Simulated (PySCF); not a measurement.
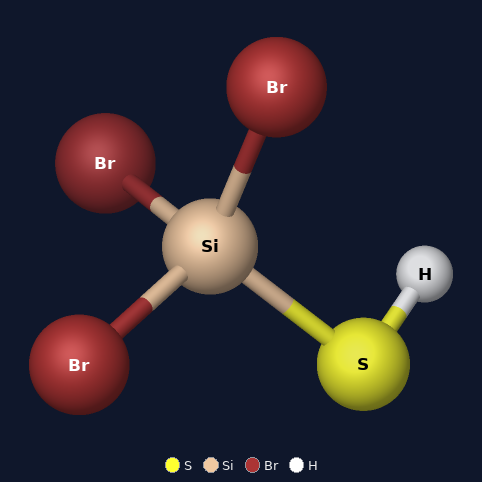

The geometry was computed by an optimisation with GFN2-xTB. No frequency run is at hand to confirm it as a minimum. Properties computed with CAM-B3LYP/def2-SVPD, gas phase (PySCF 2.14.0). Excitations: vertical, linear response.

Computed properties:

The species is Br3HSSi (`S[Si](Br)(Br)Br`).
- dipole moment: 0.94 D
- HOMO energy (Kohn–Sham orbital): −9.40 eV
- LUMO energy (Kohn–Sham orbital): −0.74 eV
- HOMO–LUMO gap: 8.67 eV
- mean static polarisability: 109.2 bohr³
- lowest vertical singlet excitation: 5.37 eV
- its oscillator strength: 0.004
- brightest of the 8 lowest singlets: 6.56 eV
- its oscillator strength: 0.07

The geometry is semi-empirical. Around Br, Si such bond lengths and angles can be off by a tenth of an ångström or more and by several degrees, and values that hang on the shape move with them.

Cost: the TDDFT CAM-B3LYP/def2-SVPD run behind this (6 atoms in its input) needed 44 s on one thread (processor not recorded).
